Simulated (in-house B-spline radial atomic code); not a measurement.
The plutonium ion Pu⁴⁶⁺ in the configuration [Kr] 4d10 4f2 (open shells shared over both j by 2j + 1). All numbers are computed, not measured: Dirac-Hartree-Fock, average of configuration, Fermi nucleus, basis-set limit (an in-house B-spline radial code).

Wanted: the large and small radial components of the 4f5/2 spinor.

The spinor has κ = 3: the large component has l = 3 and 0 radial nodes, the small one has l = 2. The small component carries 0.33 % of the norm; ⟨r⟩ = 0.288 bohr and the eigenvalue is −2321 eV.

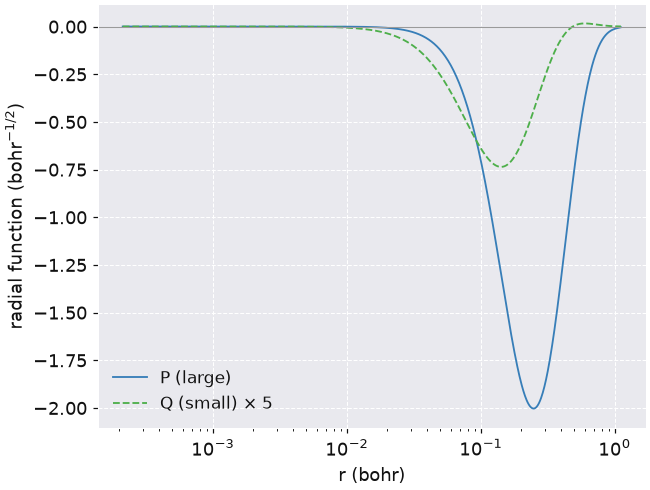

Time and hardware: a run of the calculation behind this took 0.58 s of wall time on one thread (processor not recorded).
